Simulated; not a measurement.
# The crystal structure of Al₃GaN₄

Al₃GaN₄ (space group Amm2, No. 38), with a = 3.114 Å, b = 6.227 Å and c = 8.796 Å. This is the relaxed structure, by r²SCAN.

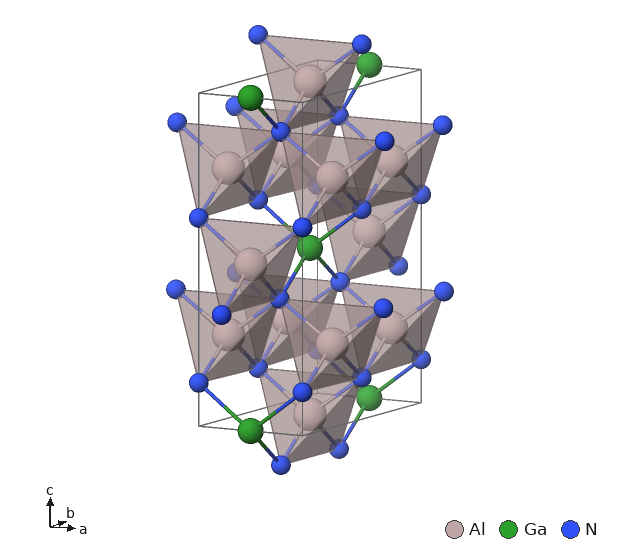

The Al atoms sit inside the shaded polyhedra. The frame is the conventional cell. Atoms beyond the cell are drawn where they complete the neighbours of those inside.

Each Al has four N neighbours, 1.88–1.91 Å away, at the corners of a tetrahedron. Around each Ga lie four N, at the corners of a tetrahedron, 1.93–1.95 Å away. The AlN₄ tetrahedra share corners with one another. The GaN₄ tetrahedra share corners with one another. Taken together, the bonds run through the whole crystal in three dimensions.

The conventional cell holds 2 formula units in 170.5 Å³, which makes a density of 4.03 g/cm³. The structure was constructed for the calculation and doesn't come from an experiment.

Measured cost: 86 s on 4 threads of Intel Xeon at 2.50GHz (Skylake/Cascade Lake), shared host (cell relaxation, r2SCAN, Al3GaN4, 8 atoms, k-mesh 6×4×4, cutoff 600 eV).
